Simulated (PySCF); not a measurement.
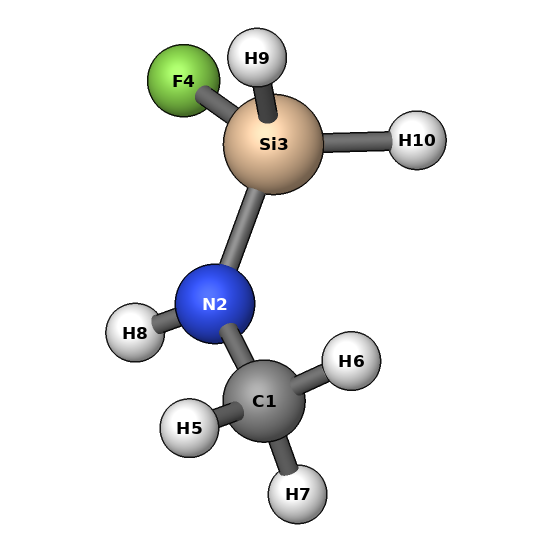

Computed geometry: PBE0-D3(BJ)/def2-SVP optimisation. No frequency run is at hand to confirm it as a minimum. Method: GIAO BLYP/pcSseg-2 NMR shielding, non-relativistic, gas phase (PySCF 2.14.0). Principal shieldings σ11 ≤ σ22 ≤ σ33, span Ω = σ33 − σ11, skew κ = 3(σiso − σ22)/Ω.

Give the shielding tensors of the F atoms.

```csv
atom,σ11,σ22,σ33,σiso,Ω,κ
F4,307.9,375.1,408.6,363.9,100.8,−0.33
```

Shieldings and span in ppm.

Timing: the BLYP/pcSseg-2 NMR shielding run behind this (10 atoms in its input) took 45 s of wall time on one thread (processor not recorded).
